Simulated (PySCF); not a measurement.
# NMR shielding calculation, with input and output: C$_{3}$H$_{4}$F$_{3}$S (charge −1)

System: C$_{3}$H$_{4}$F$_{3}$S, charge −1.
Method: GIAO wB97X/def2-TZVP NMR shielding, non-relativistic, gas phase (PySCF 2.14.0).

The geometry comes from this level: GFN2-xTB. It belongs to a series of runs on one base structure; here: wB97X/def2-TZVP; conv 1e-07; damp 0.2. Figures and captions count atoms from 1; the log counts them from 0 in places.

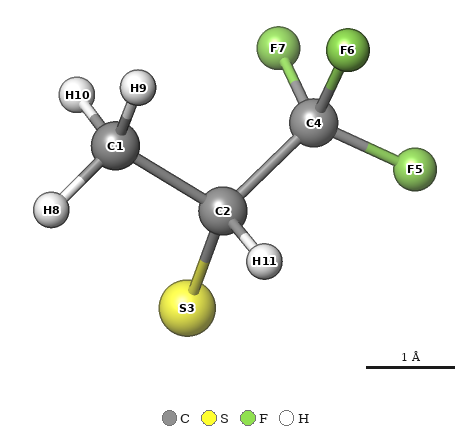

Fig. 1: The input geometry (ball-and-stick view, seen at a tilt; atoms are numbered from 1 in the order of the input).

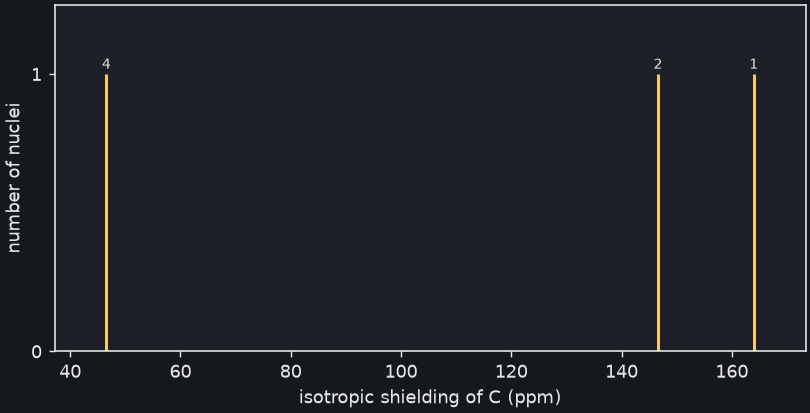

Fig. 2: Isotropic shieldings of the carbon nuclei in this fixed geometry, labelled by atom number; shielding grows to the right, so chemical shift grows to the left. The least shielded is C4 (46.6 ppm), the most shielded C1 (164.0 ppm).

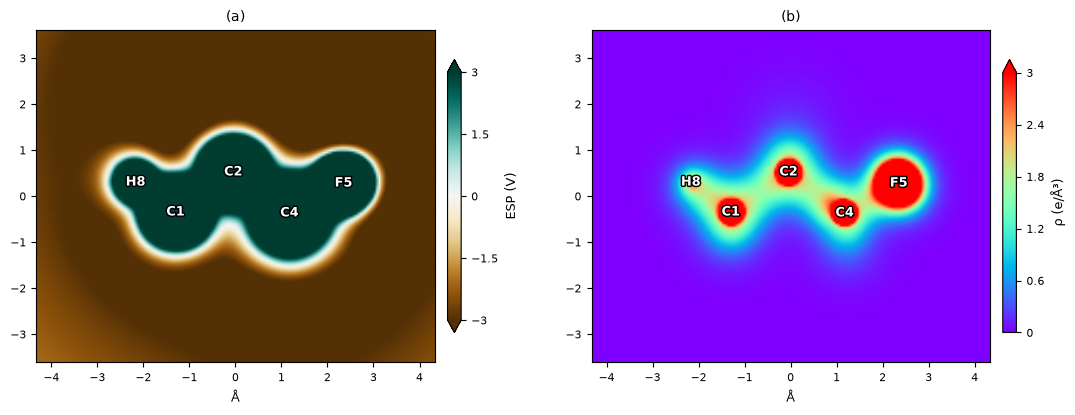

Fig. 3: (a) electrostatic potential; (b) electron density on the plane of atoms C1, C2 and C4. The section cuts through C, F and H sites. C–C (1.51 Å): ρ at the midpoint is about 1.8 e/Å³. C–H (1.09 Å): ρ is about 2 e/Å³ halfway.

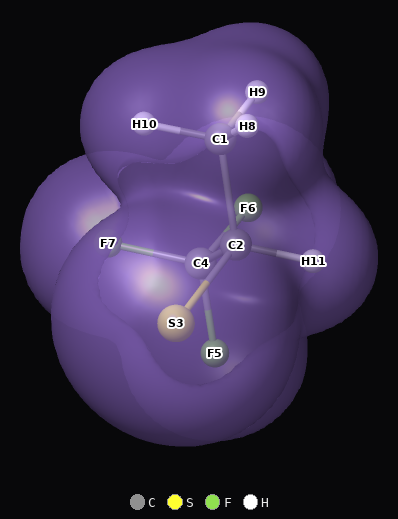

Fig. 4: Isosurface of the electron density at 0.05 e/Å³ (purple), seen at an oblique angle. At this value the surface is in one piece. On the grid the lowest density along these lines, outside the cores, is 1.9 e/Å³ (C–F, 1.34 Å), 1.8 e/Å³ (C–C, 1.51 Å), 1.2 e/Å³ (C–S, 1.81 Å) and 1.9 e/Å³ (C–H, 1.09 Å).

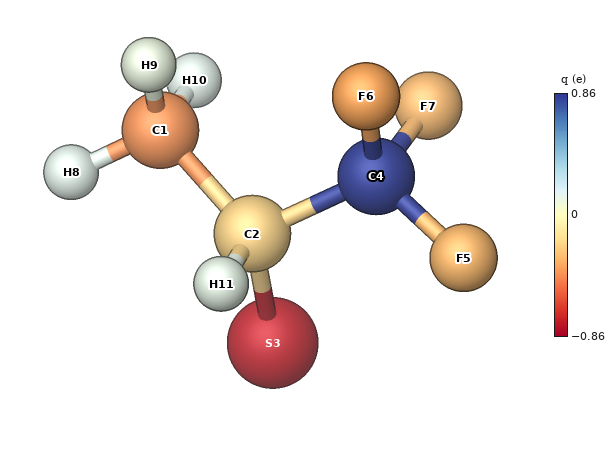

Fig. 5: IAO charges, as the colour of each atom (ball-and-stick view, seen at a tilt; atoms are numbered from 1 in the order of the input). By element: C −0.41 to +0.82, S −0.76, F −0.35 to −0.30 and H +0.11 to +0.14 e.

The input and output of the run follow.

Input file
```
{"job": {"kind": "nmr", "xc": "wB97X", "basis": "def2-TZVP", "pop": true, "scf": {"conv": 1e-07, "damp": 0.2}}, "charge": -1, "multiplicity": 1}
C      1.248813    -0.348407    -0.180587
C      0.109206     0.577258     0.240824
S      0.095661     2.118828    -0.701141
C     -1.205311    -0.143680     0.065275
F     -2.284766     0.544843     0.465528
F     -1.264574    -1.300780     0.823484
F     -1.462550    -0.567620    -1.180956
H      2.191280     0.172854    -0.033031
H      1.248717    -1.275127     0.398359
H      1.147628    -0.580696    -1.239350
H      0.181320     0.805198     1.315630
```

The first line tells a small driver script what to run in PySCF; the rest is the geometry in Å.

Command:
```bash
OMP_NUM_THREADS=1 python <driver script> task.json out
```

Log
```
damping 0.20 in the first 6 cycles
final grid: 101672 points
cycle   1  E = -814.3673132257  dE =  1.017e+00  |g| = 1.072e+00  |ddm| = 2.585e+00
cycle   2  E = -814.5178485994  dE = -1.505e-01  |g| = 7.464e-01  |ddm| = 1.311e+00
cycle   3  E = -814.5644722669  dE = -4.662e-02  |g| = 4.922e-01  |ddm| = 6.586e-01
cycle   4  E = -814.5838796498  dE = -1.941e-02  |g| = 3.432e-01  |ddm| = 3.860e-01
cycle   5  E = -814.5927853449  dE = -8.906e-03  |g| = 2.361e-01  |ddm| = 2.614e-01
cycle   6  E = -814.5907438643  dE =  2.041e-03  |g| = 2.656e-01  |ddm| = 2.184e-01
cycle   7  E = -814.5885492689  dE =  2.195e-03  |g| = 2.939e-01  |ddm| = 2.444e-01
cycle   8  E = -814.6007708032  dE = -1.222e-02  |g| = 2.349e-03  |ddm| = 1.271e-01
cycle   9  E = -814.6007717732  dE = -9.700e-07  |g| = 9.734e-04  |ddm| = 2.573e-03
cycle  10  E = -814.6007719579  dE = -1.847e-07  |g| = 3.134e-04  |ddm| = 1.309e-03
cycle  11  E = -814.6007719785  dE = -2.061e-08  |g| = 1.001e-04  |ddm| = 4.434e-04
converged SCF energy = -814.6007719785

GIAO shielding tensors (ppm)
atom      isotropic    diamagn.    paramagn.     s11        s22        s33       span
  0 C      163.982     245.378     -81.396    141.638    156.506    193.801     52.163
  1 C      146.620     237.659     -91.039    130.122    150.474    159.264     29.142
  2 S      613.243    1057.339    -444.096    379.016    498.940    961.773    582.757
  3 C       46.562     239.224    -192.663     31.623     42.552     65.510     33.887
  4 F      255.519     467.157    -211.638    166.588    252.763    347.207    180.619
  5 F      253.605     471.290    -217.684    146.489    248.303    366.024    219.535
  6 F      278.621     470.391    -191.770    191.175    289.562    355.126    163.950
  7 H       30.901      31.081      -0.180     26.677     29.795     36.230      9.554
  8 H       30.641      31.454      -0.813     25.159     28.834     37.928     12.769
  9 H       30.868      31.123      -0.254     28.463     29.784     34.358      5.896
 10 H       28.394      30.177      -1.783     23.354     27.584     34.244     10.890
```

Results in brief

| quantity | value |
| --- | --- |
| outcome | converged |
| total energy | −814.600772 hartree |
| HOMO | −2.47 eV |
| LUMO | 7.37 eV |
| isotropic shielding, C | 46.6 to 164.0 ppm |
| isotropic shielding, S | 613.2 ppm |
| isotropic shielding, F | 253.6 to 278.6 ppm |
| isotropic shielding, H | 28.4 to 30.9 ppm |
| hardware | 1 CPU thread, shared host |
| wall time | 47 s |
| peak memory | 1 GiB |

Remarks

Settings noted for this run: wB97X/def2-TZVP; conv 1e-07; damp 0.2.

Hardware used: one thread of Arm Neoverse V1. The machine was shared with other jobs.
